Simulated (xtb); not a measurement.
# Si3AsNH10 (SMILES [SiH3]N[SiH2][AsH][SiH3]) at GFN2-xTB

Aim: the vertical ionisation energy of Si3AsNH10 at GFN2-xTB, from 2 runs. 

The results are computed with xtb 6.7.1.

13 further runs of the same task are left out: 13 set aside as unsound or not needed.

**1. The system as given**

Si3AsNH10 has 15 atoms, charge 0, and is taken as a singlet. As SMILES, `[SiH3]N[SiH2][AsH][SiH3]`. Geometry: a GFN2-xTB relaxation, a rough one for these elements and not checked as a minimum. This is one conformer, not always the lowest.

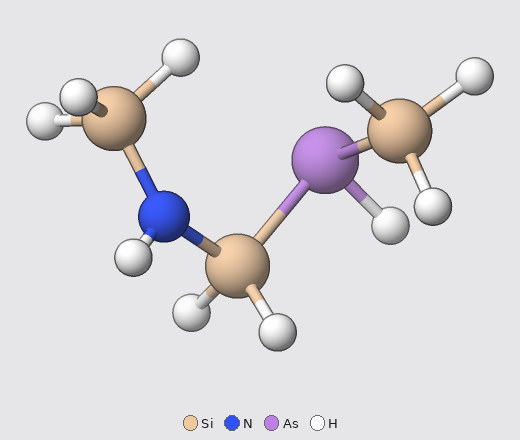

The structure, seen from a chosen angle (silicon light orange, nitrogen blue, arsenic purple, hydrogen white).

**2. Energy and forces at GFN2-xTB**

.CHRG

```
0
```

.UHF

```
0
```

coord

```
$coord angs
    -1.4352000    -1.8498600     0.3079000  Si
    -0.1077100    -1.0997500     1.1160700  N
     1.3795200    -0.5052200     0.4357300  Si
     0.8836100     0.4297300    -1.6165700  As
    -0.2294100     2.2967300    -0.8101000  Si
    -2.5523800    -1.8093900     1.2516900  H
    -1.6950500    -1.0506400    -0.8987700  H
    -1.1393200    -3.2377600    -0.0758100  H
    -0.0527900    -1.3009900     2.1004300  H
     1.9149300     0.3840600     1.4843800  H
     2.3493000    -1.6149800     0.3057600  H
     2.2164400     1.1425200    -1.6663300  H
    -0.4474900     3.2655000    -1.8984500  H
    -1.5515100     1.9202800    -0.2945400  H
     0.4670700     3.0297700     0.2586100  H
$end
```

Command:

```bash
xtb --gfn 2 --grad -- coord | tee out.txt
```

Standard output:

```text
* xtb version 6.7.1
[...]
          :  # basis functions                  54          :
[...]
          :  # electrons                        32          :
[...]
          :  Hamiltonian                  GFN2-xTB          :
[...]
          :  net charge                          0          :
          :  unpaired electrons                  0          :
[...]
   *** convergence criteria satisfied after 15 iterations ***
[...]
         ::                     SUMMARY                     ::
         :::::::::::::::::::::::::::::::::::::::::::::::::::::
         :: total energy             -15.636068109848 Eh    ::
         :: gradient norm              0.000645716156 Eh/a0 ::
         :: HOMO-LUMO gap              4.310685333783 eV    ::
         ::.................................................::
         :: SCC energy               -15.769635382659 Eh    ::
         :: -> isotropic ES            0.047221607530 Eh    ::
         :: -> anisotropic ES          0.003931393150 Eh    ::
         :: -> anisotropic XC          0.004723751577 Eh    ::
         :: -> dispersion             -0.014377580888 Eh    ::
         :: repulsion energy           0.133567272812 Eh    ::
         :: add. restraining           0.000000000000 Eh    ::
         :: total charge               0.000000000000 e     ::
         :::::::::::::::::::::::::::::::::::::::::::::::::::::
[...]
        16        2.0000           -0.3595206              -9.7831 (HOMO)
        17                         -0.2011058              -5.4724 (LUMO)
[...]
     #   Z          covCN         q      C6AA      α(0)
     1  14 Si       3.663     0.490    97.660    18.941
     2   7 N        2.500    -0.470    32.443     8.459
     3  14 Si       3.670     0.475    97.978    18.968
     4  33 As       2.826    -0.103   217.353    27.022
     5  14 Si       3.679     0.429    99.060    19.069
     6   1 H        0.918    -0.109     5.906     3.801
     7   1 H        0.916    -0.109     5.885     3.794
     8   1 H        0.916    -0.105     5.729     3.744
     9   1 H        0.863     0.136     1.499     1.918
    10   1 H        0.915    -0.115     6.128     3.872
    11   1 H        0.914    -0.113     6.056     3.849
    12   1 H        0.970    -0.073     4.705     3.390
    13   1 H        0.915    -0.109     5.878     3.792
    14   1 H        0.917    -0.117     6.214     3.899
[...]
molecular dipole:
                 x           y           z       tot (Debye)
 q only:       -0.151      -0.120       0.070
   full:        0.075      -0.216       0.435       1.250
molecular quadrupole (traceless):
[...]
          | TOTAL ENERGY              -15.636068109848 Eh   |
          | GRADIENT NORM               0.000645716156 Eh/α |
          | HOMO-LUMO GAP               4.310685333783 eV   |
           -------------------------------------------------
[...]
```

Standard error:

```text
normal termination of xtb
```

Run time: 0.042 s. Hardware: 1 thread of Intel Xeon Platinum 8375C at 2.90GHz (Ice Lake), shared host.

**3. The doublet cation**

coord is that of step 2.

Command:

```bash
xtb --json -c 1 --uhf 1 --gfn 2 --grad -- coord | tee run.log
```

Standard output, shortened:

```text
* xtb version 6.7.1
[...]
          :  # basis functions                  54          :
[...]
          :  # electrons                        31          :
[...]
          :  Hamiltonian                  GFN2-xTB          :
[...]
          :  net charge                          1          :
          :  unpaired electrons                  1          :
[...]
   *** convergence criteria satisfied after 18 iterations ***
[...]
         ::                     SUMMARY                     ::
         :::::::::::::::::::::::::::::::::::::::::::::::::::::
         :: total energy             -15.184356564323 Eh    ::
         :: gradient norm              0.055269064889 Eh/a0 ::
         :: HOMO-LUMO gap              4.588288280736 eV    ::
         ::.................................................::
         :: SCC energy               -15.317923837135 Eh    ::
         :: -> isotropic ES            0.118408982508 Eh    ::
         :: -> anisotropic ES         -0.000274376335 Eh    ::
         :: -> anisotropic XC          0.001836951257 Eh    ::
         :: -> dispersion             -0.012157993426 Eh    ::
         :: repulsion energy           0.133567272812 Eh    ::
         :: add. restraining           0.000000000000 Eh    ::
         :: total charge               1.000000000000 e     ::
         :::::::::::::::::::::::::::::::::::::::::::::::::::::
[...]
        16        1.0403           -0.5418433             -14.7443 (HOMO)
        17                         -0.3732268             -10.1560 (LUMO)
[...]
molecular dipole:
                 x           y           z       tot (Debye)
 q only:        0.304       0.306      -0.281
   full:        0.839       0.167      -0.638       2.713
molecular quadrupole (traceless):
[...]
          | TOTAL ENERGY              -15.184356564323 Eh   |
          | GRADIENT NORM               0.055269064889 Eh/α |
          | HOMO-LUMO GAP               4.588288280736 eV   |
           -------------------------------------------------
[...]
```

Standard error:

```text
normal termination of xtb
```

Wall time 0.046 s (1 thread of Intel Xeon Platinum 8375C at 2.90GHz (Ice Lake), shared host).

**4. Outcome**

At GFN2-xTB:

```
                                          quantity          value
                   singlet Si3AsNH10: total energy   -15.63607 Eh
                  singlet Si3AsNH10: dipole moment         1.25 D
                    singlet Si3AsNH10: HOMO energy       -9.78 eV
                    singlet Si3AsNH10: LUMO energy       -5.47 eV
                  singlet Si3AsNH10: HOMO–LUMO gap        4.31 eV
              singlet Si3AsNH10: dispersion energy  -37.75 kJ/mol
       singlet Si3AsNH10: largest force on an atom     0.019 eV/Å
 singlet Si3AsNH10: mean polarisability (D4 model)    128.3 bohr³
                      doublet cation: total energy   -15.18436 Eh
       doublet cation: HOMO energy (partly filled)      -14.74 eV
                       doublet cation: LUMO energy      -10.16 eV
                 doublet cation: dispersion energy  -31.92 kJ/mol
          doublet cation: largest force on an atom     1.612 eV/Å
    doublet cation: mean polarisability (D4 model)    120.7 bohr³
vertical ionisation energy (to the doublet cation)      12.292 eV
```

The vertical ionisation energy comes to 12.29 eV (283 kcal/mol). No empirical shift is applied, and without it xTB methods put this difference several eV too high.
